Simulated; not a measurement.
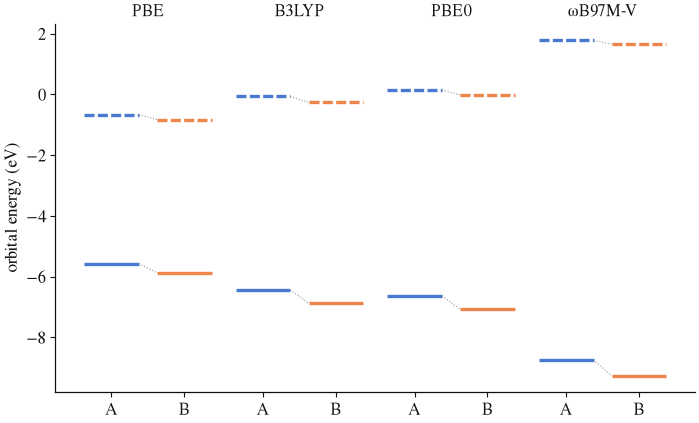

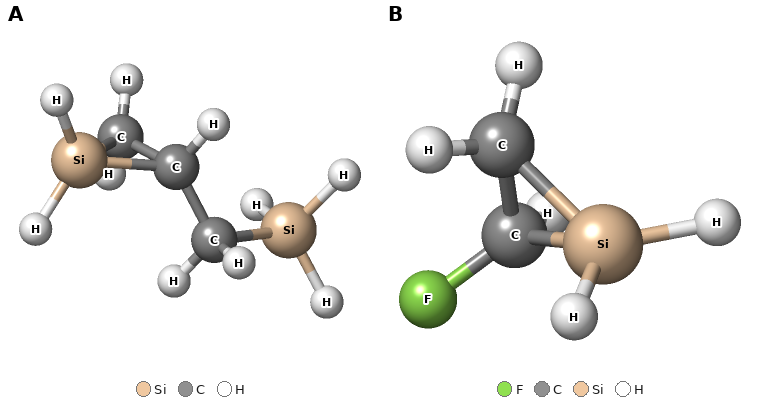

One change: A, C₃H₁₀Si₂ (SMILES [SiH3]C[C@H]1C[SiH2]1), becomes B, C₂H₅FSi (SMILES F[C@H]1C[SiH2]1). CH₅Si (bound through C) on C is replaced by F. HOMO (solid) and LUMO (dashed) computed in def2-TZVPP at PBE0-D4/def2-TZVP geometries, both minima by their frequencies, gas phase. Empty levels above zero depend strongly on the basis.

Question: What does the change do to HOMO and LUMO?

Answer: PBE: the HOMO falls by 0.29 eV, the LUMO falls by 0.17 eV, and the separation goes from 4.91 to 5.04 eV. B3LYP: the HOMO falls by 0.44 eV, the LUMO falls by 0.19 eV, and the separation goes from 6.37 to 6.62 eV. PBE0: the HOMO falls by 0.44 eV, the LUMO falls by 0.17 eV, and the separation goes from 6.78 to 7.06 eV. ωB97M-V: the HOMO falls by 0.52 eV, the LUMO falls by 0.13 eV, and the separation goes from 10.53 to 10.91 eV.

Question: Do the functionals agree on the effect?

Answer: They agree on the direction for both levels; the HOMO shift lies between −0.52 and −0.29 eV and the LUMO shift between −0.19 and −0.13 eV, while the separations themselves differ by up to 5.9 eV between functionals.

Caveats: one conformer of each flexible molecule.
